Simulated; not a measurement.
# SnPtSe3: from a guess to a relaxed structure, part 3 of 3

Aim: relax a trial structure of SnPtSe3 and see where it ends.

DFT PBE, scalar-relativistic, plane waves, PAW. Earlier steps stand in the parts before.

## (5) Another rough relaxation

The end of the coarse run is made exact in the group found at a tolerance of 0.06 Å and reduced to its primitive cell.

The input, input.yaml:

```yaml
crystal:
  lattice:
    - [5.707892657, 0.0, 0.0]
    - [-2.8539463285, 4.943180043, 0.0]
    - [0.0, 0.0, 5.16844876]
  atoms:
    - { symbol: Sn, position: [0.0, 0.0, 0.5] }
    - { symbol: Pt, position: [0.0, 0.0, 0.0] }
    - { symbol: Se, position: [0.5, 0.0, 0.0] }
    - { symbol: Se, position: [0.0, 0.5, 0.0] }
    - { symbol: Se, position: [0.5, 0.5, 0.0] }
basis:
  ecutwfc: 420
kpoints:
  mp_grid: { grid: [6, 6, 4] }
hamiltonian:
  xc: pbe
scf:
  occupations: { method: gaussian, width: 0.1 }
  lower_state_search: "off"
output:
  forces: true
  stress: true
  eigenvalues: true
relax:
  adjacent_minimum: "off"
  f_tol: 0.04
  max_steps: 70
  cell: { stress_tol: 0.4 }
```

Launch:

```bash
dft run input.yaml --threads 1 --pin off --max-ram 2560MiB --backend cpu --events-out ev --progress --plain --runs-dir out
```

The program printed, cut to the lines that bear on the results:

```text
Warning: RAYON_NUM_THREADS=1 ignored (pool sized by the plan → 1); use --threads N
[...]
Pseudopotentials: kind: paw
Pseudopotential: Sn, paw, valence charge 14, recommended cutoff 420 eV (normal), Sn.paw
Pseudopotential: Pt, paw, valence charge 18, recommended cutoff 420 eV (normal), Pt.paw
Pseudopotential: Se, paw, valence charge 16, recommended cutoff 420 eV (normal), Se.paw
Functional definition: PBE
[...]
Crystal: 5 atoms, lattice volume = 145.829 Å³
[...]
  cell:  # Å, volume = 144.2966 Å³
    - [5.681395328030706, 0.0, 0.0]
    - [-2.840697664015353, 4.920232683016816, 0.0]
    - [0.0, 0.0, 5.161970199559103]
  atoms:
    - { symbol: Sn, position: [-2.6234391701912967e-36, -2.435084712202863e-36, 0.5] }
    - { symbol: Pt, position: [-9.21793725254987e-36, 4.058474520338106e-36, 0.0] }
    - { symbol: Se, position: [0.5, 1.0552033752879074e-35, 0.0] }
    - { symbol: Se, position: [5.551115123125783e-17, 0.5000000000000001, 0.0] }
    - { symbol: Se, position: [0.5, 0.5000000000000001, 0.0] }
```

Run time: 30 s. Hardware: 1 thread of Intel Xeon Platinum 8259CL at 2.50GHz (Skylake/Cascade Lake), shared host; peak memory 0.55 GiB.

Relaxation path:

```csv
step,E - E(step 1) (eV/cell),largest force component (eV/Å),pressure (GPa),volume (Å³)
1,0.0000,0.0000,-0.62,145.83
2,-0.0018,0.0000,0.54,143.00
3,-0.0038,0.0000,0.00,144.30
4,-0.0036,0.0000,0.00,144.30
```

Step 1 is the start. Step 4 repeats the geometry before it on a plane-wave basis chosen anew for that cell, so its energy need not be comparable with the rows above.

|  | before | after | change |
| --- | --- | --- | --- |
| a (Å) | 5.708 | 5.681 | -0.5 % |
| b (Å) | 5.708 | 5.681 | -0.5 % |
| c (Å) | 5.168 | 5.162 | -0.1 % |
| volume (Å³/atom) | 29.17 | 28.86 | -1.1 % |
| shortest distance (Å) | 2.584 | 2.581 | -0.1 % |
| space group (0.01 Å) | P6/mmm | P6/mmm | same |

Forces and stress were held to the start's 24 operations: a distortion of lower symmetry was not tested.

## (6) Spin check on a coarse mesh

The input, input.yaml:

```yaml
crystal:
  lattice:
    - [5.681395328, 0.0, 0.0]
    - [-2.840697664, 4.920232683, 0.0]
    - [0.0, 0.0, 5.1619701996]
  atoms:
    - { symbol: Sn, position: [0.0, 0.0, 0.5] }
    - { symbol: Pt, position: [0.0, 0.0, 0.0], spin: 1.0 }
    - { symbol: Se, position: [0.5, 0.0, 0.0] }
    - { symbol: Se, position: [0.0, 0.5, 0.0] }
    - { symbol: Se, position: [0.5, 0.5, 0.0] }
basis:
  ecutwfc: 420
kpoints:
  mp_grid: { grid: [6, 6, 4] }
hamiltonian:
  xc: pbe
scf:
  occupations: { method: gaussian, width: 0.1 }
  lower_state_search: "off"
output:
  forces: true
  stress: true
  eigenvalues: true
  populations: true
magnetization:
  spin_polarized: true
```

Launch:

```bash
dft run input.yaml --threads 1 --pin off --max-ram 2560MiB --backend cpu --events-out ev --progress --plain --runs-dir out
```

The program printed, cut to the lines that bear on the results:

```text
[...]
SCF converged after 16 iterations
Magnetization: 0.0000 μB (40.0000 up, 40.0000 down)
Absolute magnetization: 0.0000 μB (∫|ρ↑−ρ↓|, with the PAW one-centre terms)
Spin contamination: 0.0000 ħ² per cell (⟨S²⟩ above its minimum at these occupations)
[...]
       -0.000000      -0.021341       0.000000
        0.000000       0.000000       0.033853
  P = ⅓ Tr σ = -0.0029 GPa (-0.029 kbar)
--- Band table (eV; the first three rows and the last of 42) ---
[...]
--- Löwdin populations: 5 sites ---
  site symbol       q [e]    m [muB]
     0     Sn     13.6030     0.0000
     1     Pt     17.7775    -0.0000
     2     Se     16.1136    -0.0000
     3     Se     16.1136    -0.0000
     4     Se     16.1136    -0.0000
  spilling = 0.003486 (of n_electrons = 80.000000)
```

It took 28 s on 1 thread of Intel Xeon Platinum 8259CL at 2.50GHz (Skylake/Cascade Lake), shared host; peak memory 0.62 GiB.

Site by site:

```
atom  Löwdin electrons
 Sn1             13.60
 Pt2             17.78
 Se3             16.11
 Se4             16.11
 Se5             16.11
```

The Löwdin counts miss 0.28 of the 80 electrons, which the atomic orbitals do not span, so they are no charges.

The same cell is solved with trial moments on Pt. The largest site moment that stays is 0.00 μB and the cell's total 0.00 μB. The workflow keeps spin only above 0.25 μB on a site, so the next run goes without spin.

## (7) Final relaxation

The end of the coarse run is made exact in the group found at a tolerance of 0.06 Å and reduced to its primitive cell.

The input, input.yaml:

```yaml
crystal:
  lattice:
    - [5.681395328, 0.0, 0.0]
    - [-2.840697664, 4.920232683, 0.0]
    - [0.0, 0.0, 5.1619701996]
  atoms:
    - { symbol: Sn, position: [0.0, 0.0, 0.5] }
    - { symbol: Pt, position: [0.0, 0.0, 0.0] }
    - { symbol: Se, position: [0.5, 0.0, 0.0] }
    - { symbol: Se, position: [0.0, 0.5, 0.0] }
    - { symbol: Se, position: [0.5, 0.5, 0.0] }
basis:
  ecutwfc: 420
kpoints:
  mp_grid: { grid: [12, 12, 8] }
hamiltonian:
  xc: pbe
scf:
  occupations: { method: gaussian, width: 0.1 }
output:
  forces: true
  stress: true
  eigenvalues: true
  write_density: true
  write_potential: true
  elf: true
  volumetric_format: npy
relax:
  adjacent_minimum: "off"
  f_tol: 0.01
  max_steps: 80
  cell: { stress_tol: 0.05 }
```

Launch:

```bash
dft run input.yaml --threads 1 --pin off --max-ram 2560MiB --backend cpu --events-out ev --progress --plain --runs-dir out
```

The program printed, cut to the lines that bear on the results:

```text
Warning: RAYON_NUM_THREADS=1 ignored (pool sized by the plan → 1); use --threads N
[...]
Pseudopotentials: kind: paw
Pseudopotential: Sn, paw, valence charge 14, recommended cutoff 420 eV (normal), Sn.paw
Pseudopotential: Pt, paw, valence charge 18, recommended cutoff 420 eV (normal), Pt.paw
Pseudopotential: Se, paw, valence charge 16, recommended cutoff 420 eV (normal), Se.paw
Functional definition: PBE
[...]
Crystal: 5 atoms, lattice volume = 144.297 Å³
[...]
  cell:  # Å, volume = 144.2689 Å³
    - [5.686438196360182, 8.344559941234574e-34, 0.0]
    - [-2.843219098180091, 4.924599935098082, 0.0]
    - [0.0, 0.0, 5.151827429819328]
  atoms:
    - { symbol: Sn, position: [-1.0350453430936073e-36, 3.2619221970325894e-36, 0.5] }
    - { symbol: Pt, position: [-1.5183877746917323e-36, 6.434446986835036e-86, 0.0] }
    - { symbol: Se, position: [0.5, 3.261922197032586e-36, 0.0] }
    - { symbol: Se, position: [5.551115123125783e-17, 0.5000000000000001, 0.0] }
    - { symbol: Se, position: [0.5, 0.5000000000000001, 0.0] }
```

It took 2 min on 1 thread of Intel Xeon Platinum 8259CL at 2.50GHz (Skylake/Cascade Lake), shared host; peak memory 0.81 GiB.

The steps of the relaxation:

```
step  energy from step 1 (eV/cell)  largest force component (eV/Å)  pressure (GPa)  volume (Å³)
   1                        0.0000                          0.0000            0.00       144.30
   2                       -0.0002                          0.0000           -0.01       144.27
   3                       -0.0002                          0.0000           -0.01       144.27
```

Step 1 is the start. Step 3 repeats the geometry before it on a plane-wave basis chosen anew for that cell, so its energy need not be comparable with the rows above.

|  | before | after | change |
| --- | --- | --- | --- |
| a (Å) | 5.681 | 5.686 | +0.1 % |
| b (Å) | 5.681 | 5.686 | +0.1 % |
| c (Å) | 5.162 | 5.152 | -0.2 % |
| volume (Å³/atom) | 28.86 | 28.85 | 0.0 % |
| shortest distance (Å) | 2.581 | 2.576 | -0.2 % |
| space group (0.01 Å) | P6/mmm | P6/mmm | same |

The run keeps the 24 symmetry operations of the start, so it could not have lowered the symmetry.

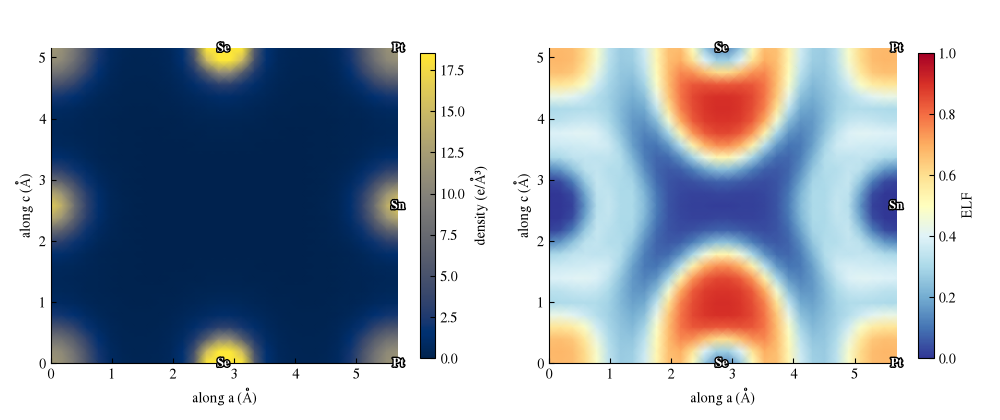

Density (left) and ELF (right) in a lattice plane of the grid's cell (edges 5.69 and 5.15 Å, at 0.000 of the third edge), which holds Sn and Pt and Se. Only atoms in the plane are labelled; the density scale stops at 18.53 e/Å³. Both are smooth fields of the valence electrons: close to the nuclei they are not physical.

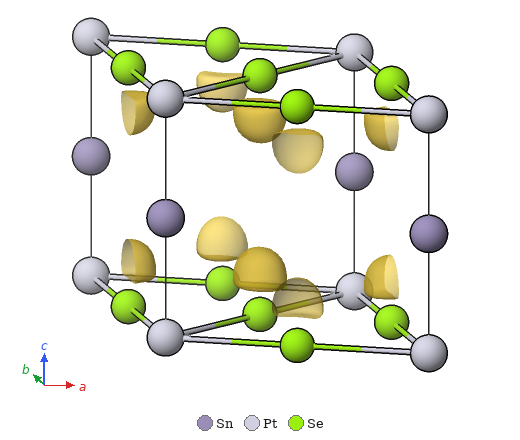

Surface of ELF = 0.84, drawn in one cell.

Maxima of ELF outside the ion cores: 0.90 beside Se, off the lines to its neighbours, 1.0 Å from Se.

## (8) What came out

What follows sums up all 3 parts. Changes of volume or cell count from the first structure of part 1.

```
                              quantity                                                                       value
symmetry at the end (tolerance 0.05 Å)                                                space group P6/mmm (No. 191)
                     conventional cell  a = 5.686 Å, b = 5.686 Å, c = 5.152 Å, α = 90.00°, β = 90.00°, γ = 120.00°
                                volume                                                               28.85 Å³/atom
     energy over the elements, grey Sn                                                               +0.32 eV/atom
                       gap on the mesh                                                                none (metal)
```

What this shows: The space group P6/mmm (No. 191) is kept, and the volume per atom shrinks by 3.8 % from the first guess. The formation energy is positive, so the separate elements lie lower. No finished test with a distortion of lower symmetry is shown, so the end may be a saddle point. Spin-orbit coupling is left out for Pt. Other magnetic orders were not searched.
